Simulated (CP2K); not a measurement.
# MNDO run of CH6FGeNO (SMILES [OH][GeH2][NH]CF)

Aim: the energy change on altering one bond length of CH6FGeNO at MNDO, from 2 runs. 

Program for the calculation: CP2K 2026.2.

3 further runs of the same task are left out: 2 that didn't finish, 1 set aside as unsound or not needed.

### 1 The structure to begin with

CH6FGeNO has 11 atoms, charge 0, and is taken as a singlet. As SMILES, `[OH][GeH2][NH]CF`. The coordinates come from a PBE0-D4/def2-TZVP relaxation. This is one conformer, not always the lowest.

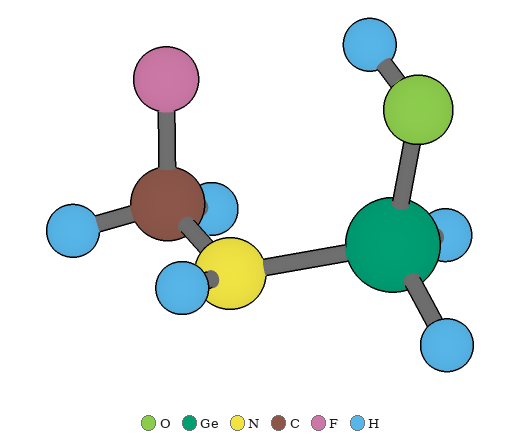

The structure, seen from a chosen angle (oxygen green, germanium teal, nitrogen yellow, carbon brown, fluorine pink, hydrogen blue).

### 2 Energy and forces at MNDO

The input, run.inp:

```
&GLOBAL
  PROJECT_NAME run
  RUN_TYPE ENERGY_FORCE
  PRINT_LEVEL MEDIUM
&END GLOBAL

&FORCE_EVAL
  METHOD Quickstep
  &DFT
    &QS
      METHOD MNDO
      EPS_DEFAULT 1.0E-10
      &SE
        &COULOMB
          CUTOFF [angstrom] 50
          RC_RANGE [angstrom] 0
        &END COULOMB
        &EXCHANGE
          CUTOFF [angstrom] 50
          RC_RANGE [angstrom] 0
        &END EXCHANGE
      &END SE
    &END QS
    # cluster boundary conditions
    &POISSON
      PERIODIC NONE
      POISSON_SOLVER ANALYTIC
    &END POISSON
    &SCF
      SCF_GUESS ATOMIC
      EPS_SCF 1.0E-07
      MAX_SCF 150
      ADDED_MOS 2
      &DIAGONALIZATION
        ALGORITHM STANDARD
      &END DIAGONALIZATION
      &MIXING
        METHOD DIRECT_P_MIXING
        ALPHA 0.4
      &END MIXING
    &END SCF
    # extra output
    &PRINT
      &MOMENTS
        PERIODIC F
        REFERENCE COM
        MAX_MOMENT 1
      &END MOMENTS
      &MO ON
        ENERGIES T
        OCCUPATION_NUMBERS T
        NDIGITS 6
        &EACH
          QS_SCF 0
        &END EACH
        ADD_LAST NUMERIC
      &END MO
      &HIRSHFELD OFF
      &END HIRSHFELD
    &END PRINT
  &END DFT
  # atoms, cell and kinds
  &SUBSYS
    # box in angstrom
    &CELL
      ABC 14.5 13.1 13
      PERIODIC NONE
    &END CELL
    &COORD
      SCALED T
      O    0.40437931   0.57167939   0.38642308
      Ge   0.40708276   0.45872519   0.46203846
      N    0.52478621   0.40597710   0.47116923
      C    0.58843448   0.45490076   0.53545385
      F    0.60780690   0.55609924   0.50393077
      H    0.45317241   0.61744275   0.40600000
      H    0.37878621   0.48086260   0.57383846
      H    0.34520000   0.38324427   0.40478462
      H    0.55265517   0.38255725   0.40396154
      H    0.65480000   0.41547328   0.53622308
      H    0.56129655   0.46179389   0.61357692
    &END COORD
  &END SUBSYS
  &PRINT
    &FORCES ON
    &END FORCES
  &END PRINT
&END FORCE_EVAL
```

On the command line:

```
OMP_NUM_THREADS=1 cp2k.psmp -i run.inp > run.out 2>&1
```

The program printed:

```text
CP2K| version string:                                       CP2K version 2026.2
[...]
 GLOBAL| Method name                                                        CP2K
[...]
 GLOBAL| Run type                                                   ENERGY_FORCE
[...]
                             - Atoms:                                         11
[...]
                             - Spherical basis functions:                     26
[...]
 Number of electrons:                                                         32
[...]
     1 P_Mix/Diag. 0.40E+00    0.0     0.75776262       -40.5567600574 -4.06E+01
[...]
    21 DIIS/Diag.  0.64E-07    0.0     0.00000009       -47.8838577076  7.82E-14
  *** SCF run converged in    21 steps ***
  Core-core repulsion energy [eV]:                           2449.91663114157564
  Core Hamiltonian energy [eV]:                             -2151.08830366896109
  Two-electron integral energy [eV]:                        -3203.62872017123118
  Electronic energy [eV]:                                   -3752.90266375457668
  Total energy [eV]:                                        -1302.98603261300104
  Atomic reference energy [eV]:                              1298.45542422346193
  Heat of formation [kcal/mol]:                              -104.47831975237058
[...]
 SE_DIPOLE| Moment [Debye]         -0.45587456       1.45409599      -0.97257030
 SE_DIPOLE| Derivative [a.u.]       0.00000000       0.00000000       0.00000000
 ENERGY| Total FORCE_EVAL ( QS ) energy [hartree]            -47.883857707555080
 FORCES| Atomic forces [hartree/bohr]
 FORCES|   Atom     x               y               z               |f|
 FORCES|      1  3.51755319E-02  2.63955664E-02  1.18418322E-02   4.55441869E-02
 FORCES|      2 -5.04187969E-02 -2.82849794E-02  1.23017354E-02   5.91052268E-02
 FORCES|      3 -8.23586063E-03 -1.77509104E-03 -4.04521993E-02   4.13202223E-02
 FORCES|      4  3.69751200E-02  6.05527914E-02 -4.29018233E-03   7.10788697E-02
 FORCES|      5 -9.94198636E-03 -3.76329481E-02  5.50185332E-03   3.93109688E-02
 FORCES|      6 -2.58850158E-02 -4.84107380E-03 -1.84169969E-02   3.21349624E-02
 FORCES|      7  1.68647866E-03  4.10361159E-04 -1.29310338E-02   1.30470012E-02
 FORCES|      8  6.76810954E-03  5.96523901E-03  6.04116842E-03   1.08575826E-02
 FORCES|      9 -6.51731544E-04 -3.17275420E-03  1.02326228E-02   1.07330188E-02
 FORCES|     10  2.20379557E-02 -1.45623387E-02  4.18364373E-03   2.67438979E-02
 FORCES|     11 -7.50980466E-03 -3.05477267E-03  2.59875564E-02   2.72228193E-02
 FORCES| Sum    -1.24206201E-15  2.42861287E-16 -2.91433544E-16
 FORCES| Total atomic force                                       1.29870441E-15
[...]
```

Wall time 1 s (1 thread of Intel Xeon Platinum 8488C (Sapphire Rapids), shared host); peak memory 0.19 GiB.

### 3 The distorted shape

The input, mol.inp:

```
&global
 project_name mol
 run_type ENERGY_FORCE
 print_level MEDIUM
&end global

&force_eval
 method Quickstep
 &dft
  &qs
   method MNDO
   eps_default 1.0E-10
   &se
    &coulomb
     cutoff [angstrom] 50
     rc_range [angstrom] 0
    &end coulomb
    &exchange
     cutoff [angstrom] 50
     rc_range [angstrom] 0
    &end exchange
   &end se
  &end qs
  &poisson
   periodic NONE
   poisson_solver ANALYTIC
  &end poisson
  &scf
   scf_guess ATOMIC
   eps_scf 1.0E-07
   max_scf 150
   added_mos 2
   &diagonalization
    algorithm STANDARD
   &end diagonalization
   &mixing
    method DIRECT_P_MIXING
    alpha 0.4
   &end mixing
  &end scf
  &print
   &moments
    periodic F
    reference COM
    max_moment 1
   &end moments
   &mo ON
    energies T
    occupation_numbers T
    ndigits 6
    &each
     qs_scf 0
    &end each
    add_last NUMERIC
   &end mo
   &hirshfeld OFF
   &end hirshfeld
  &end print
 &end dft
 &subsys
  &cell
   abc 14.5 13.1 13
   periodic NONE
  &end cell
  &coord
   SCALED T
   O    0.40437931   0.57167939   0.38642308
   Ge   0.40708276   0.45872519   0.46203846
   N    0.52478621   0.40597710   0.47116923
   C    0.58843448   0.45490076   0.53545385
   F    0.61943055   0.61681939   0.48501662
   H    0.45317241   0.61744275   0.40600000
   H    0.37878621   0.48086260   0.57383846
   H    0.34520000   0.38324427   0.40478462
   H    0.55265517   0.38255725   0.40396154
   H    0.65480000   0.41547328   0.53622308
   H    0.56129655   0.46179389   0.61357692
  &end coord
 &end subsys
 &print
  &forces ON
  &end forces
 &end print
&end force_eval
```

On the command line:

```
OMP_NUM_THREADS=1 cp2k.psmp mol.inp > mol.out
```

The program printed:

```text
CP2K| version string:                                       CP2K version 2026.2
[...]
 GLOBAL| Method name                                                        CP2K
[...]
 GLOBAL| Run type                                                   ENERGY_FORCE
[...]
                             - Atoms:                                         11
[...]
                             - Spherical basis functions:                     26
[...]
 Number of electrons:                                                         32
[...]
     1 P_Mix/Diag. 0.40E+00    0.0     0.74304088       -40.8559768342 -4.09E+01
[...]
    30 DIIS/Diag.  0.67E-07    0.0     0.00000007       -47.7165737463  0.00E+00
  *** SCF run converged in    30 steps ***
  Core-core repulsion energy [eV]:                           2278.44372107616937
  Core Hamiltonian energy [eV]:                             -2164.43203550236058
  Two-electron integral energy [eV]:                        -2824.89138021000099
  Electronic energy [eV]:                                   -3576.87772560736084
  Total energy [eV]:                                        -1298.43400453119193
  Atomic reference energy [eV]:                              1298.45542422346193
  Heat of formation [kcal/mol]:                                 0.49394987727342
[...]
 SE_DIPOLE| Moment [Debye]          1.59698398       6.25548180      -1.57291589
 SE_DIPOLE| Derivative [a.u.]       0.00000000       0.00000000       0.00000000
 ENERGY| Total FORCE_EVAL ( QS ) energy [hartree]            -47.716573746334817
 FORCES| Atomic forces [hartree/bohr]
 FORCES|   Atom     x               y               z               |f|
 FORCES|      1  3.52694159E-02  1.84136912E-02  1.47591032E-02   4.24361503E-02
 FORCES|      2 -6.25635225E-02 -1.05810479E-02  9.05942028E-03   6.40954446E-02
 FORCES|      3  5.57020376E-02  4.87755933E-02 -2.58889884E-03   7.40842621E-02
 FORCES|      4 -2.17841400E-02 -4.40242155E-02 -1.82739909E-02   5.24081964E-02
 FORCES|      5 -1.55274717E-02 -6.09550884E-02  1.65680232E-02   6.50470950E-02
 FORCES|      6 -2.46631247E-02 -2.61364305E-03 -1.85177967E-02   3.09517309E-02
 FORCES|      7  3.50744369E-03 -1.60287002E-03 -1.26592688E-02   1.32336102E-02
 FORCES|      8  8.38250034E-03  4.81841106E-03  6.43148970E-03   1.16123838E-02
 FORCES|      9  8.26042179E-04 -4.39332422E-03  8.92731521E-03   9.98401724E-03
 FORCES|     10  2.01033687E-02  2.27667075E-02 -8.84645270E-03   3.16342873E-02
 FORCES|     11  7.47450391E-04  2.93957859E-02  5.14105635E-03   2.98513211E-02
 FORCES| Sum    -3.05311332E-16 -1.03389519E-15 -7.77156117E-16
 FORCES| Total atomic force                                       1.32895670E-15
[...]
```

Run time: 1.1 s. Hardware: 1 thread of Intel Xeon Platinum 8488C (Sapphire Rapids), shared host; peak memory 0.19 GiB.

### 4 Summary of results

Level: MNDO.

| quantity | value |
| --- | --- |
| first shape: total energy | -47.88386 Eh |
| first shape: dipole moment | 1.81 D |
| first shape: HOMO energy | -11.06 eV |
| first shape: LUMO energy | 1.26 eV |
| first shape: HOMO–LUMO gap | 12.33 eV |
| first shape: heat of formation at this unrelaxed shape | -104.5 kcal/mol |
| first shape: largest force on an atom | 3.655 eV/Å |
| distorted shape: total energy | -47.71657 Eh |
| distorted shape: dipole moment | 6.64 D |
| distorted shape: HOMO energy | -9.86 eV |
| distorted shape: LUMO energy | -1.34 eV |
| distorted shape: HOMO–LUMO gap | 8.51 eV |
| distorted shape: heat of formation at this unrelaxed shape | 0.5 kcal/mol |
| distorted shape: largest force on an atom | 3.810 eV/Å |
| energy change with the C4–F5 bond stretched from 1.416 to 2.265 Å | 4.552 eV |

**Reading.** One bond (distorted shape) is far stretched, which a spin-restricted single reference describes badly. With the C4–F5 bond stretched from 1.416 to 2.265 Å the energy rises by 4.55 eV (105 kcal/mol). The first shape isn't relaxed at this level, so the change isn't measured from a minimum. A restricted reference can't describe the breaking bond well at this length. The largest force (first shape) is 3.66 eV/Å: the shape isn't a stationary point for this species at this level.
